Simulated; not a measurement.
**C$_{2}$H$_{5}$ClGe: density, localisation and related maps**

Input

```
crystal:
  periodic: [false, false, false]
  atoms:
    - {symbol: C, position_ang: [0.566818, 1.473163, -0.234353]}
    - {symbol: C, position_ang: [0.493308, 0.170971, -0.465725]}
    - {symbol: Cl, position_ang: [1.491907, -0.560434, -1.685450]}
    - {symbol: Ge, position_ang: [-0.687103, -1.061542, 0.477406]}
    - {symbol: H, position_ang: [-0.060410, 1.921520, 0.527904]}
    - {symbol: H, position_ang: [1.239280, 2.123007, -0.783967]}
    - {symbol: H, position_ang: [-1.634319, -1.721391, -0.533533]}
    - {symbol: H, position_ang: [0.160487, -2.139084, 1.166629]}
    - {symbol: H, position_ang: [-1.481369, -0.252510, 1.513988]}
basis:
  gaussian: {orbitals: def2-TZVPP}
hamiltonian: {xc: pbe0, dispersion: d4}
output: {orbitals: {seedname: orbitals}}
```

Command:

```sh
dft run in.yaml --threads 4 --pin off --events-out ev --progress --plain --max-ram 10444MiB
```

Geometry: PBE0-D4/def2-TZVP.

Computed with an electronic-structure code, RKS PBE0-D4/def2-TZVPP.

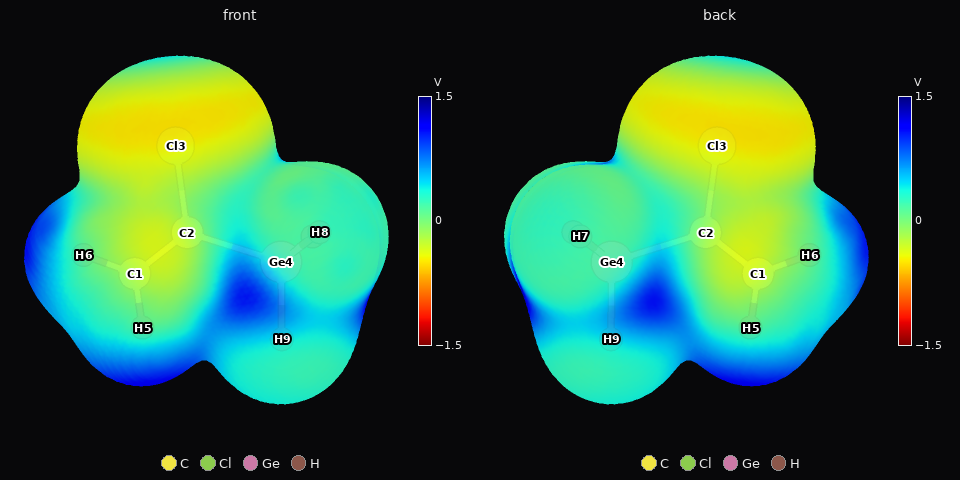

Figure 1. The molecular electrostatic potential painted on the density surface at 0.002 e/bohr³, seen from the front and from behind; red is negative and blue positive.

Question: Describe the electrostatic potential map.

Answer: The most negative region (about −0.5 V) lies over Cl3, the most positive (about +1.2 V) over Ge4 and H5. Cl3 shows a σ-hole: about +0.4 V at the tip opposite its bond, against about −0.4 V on its flanks.

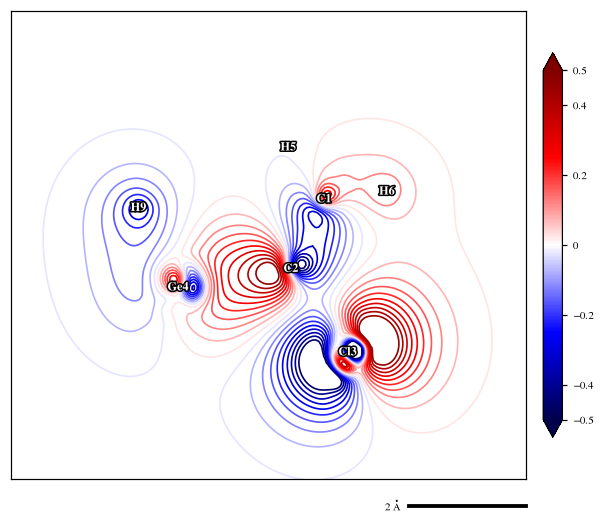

Figure 2. The HOMO−1 on the plane of atoms C1, C2 and Ge4 (values in Å⁻³ᐟ²; the overall sign is arbitrary).

Question: Where does this orbital lie, and at what energy?

Answer: By Hirshfeld shares it lies mainly on Cl3 (about 60 %), C2 (about 15 %) and Ge4 (about 15 %). Its energy is −8.46 eV.

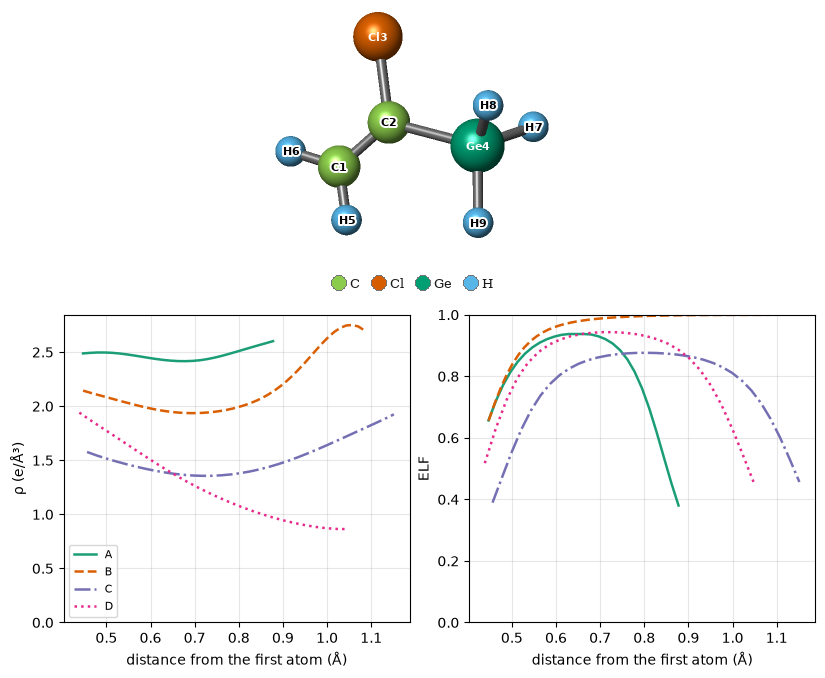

Figure 3. Electron density and ELF along straight lines between neighbouring atoms. The curves leave out the atomic cores. The structure is drawn too.

Question: Which curve belongs to which contact (C–C, C–Cl, C–Ge and C–H)? The first atom named is at distance zero.

Answer: Curve A: C–C (1.32 Å): ρ is about 2.4 e/Å³ halfway; the ELF peaks at about 0.95 between the atoms (a short, multiple covalent bond). Curve B: C–H (1.08 Å): ρ is about 2 e/Å³ halfway; the ELF climbs to about 1 towards the hydrogen, as it does in any bond to H (an ordinary covalent bond to hydrogen). Curve C: C–Cl (1.74 Å): ρ is about 1.4 e/Å³ halfway; the ELF peaks at about 0.90 between the atoms, as expected for localised, covalent bonding. Curve D: C–Ge (1.95 Å): the density is about 0.88 e/Å³ at the midpoint; the ELF peaks at about 0.95 in the valence shell of C, 0.7 Å from its nucleus, and is about 0.70 at the midpoint.

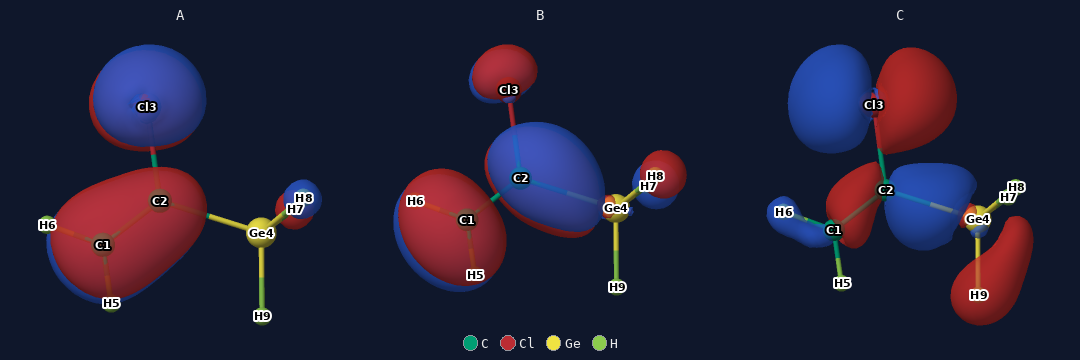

Figure 4. Three frontier orbitals at ±0.1 Å⁻³ᐟ² (blue and red are the two phases), in no order.

Question: Order the three orbitals by energy and name them.

Answer: C is the HOMO−1 (−8.46 eV). Its weight (Hirshfeld) is mainly on Cl3 (about 60 %), C2 (about 15 %) and Ge4 (about 15 %). A is the HOMO (−7.60 eV). It lies mainly on C1 (about 35 %), Cl3 (about 35 %) and C2 (about 25 %). B is the LUMO (−0.57 eV). It lies mainly on C1 (about 35 %), C2 (about 30 %), Ge4 (about 10 %) and Cl3 (about 10 %); π-antibonding (π*) across C1–C2.

Question: What is the HOMO–LUMO gap?

Answer: 7.03 eV between the orbital energies.

Cost: the PBE0-D4/def2-TZVPP single point behind this (9 atoms in its input) took 2.2 s on 4 threads of Intel Xeon at 2.6 GHz. The host was shared, so the time is rough. The program was a development build.
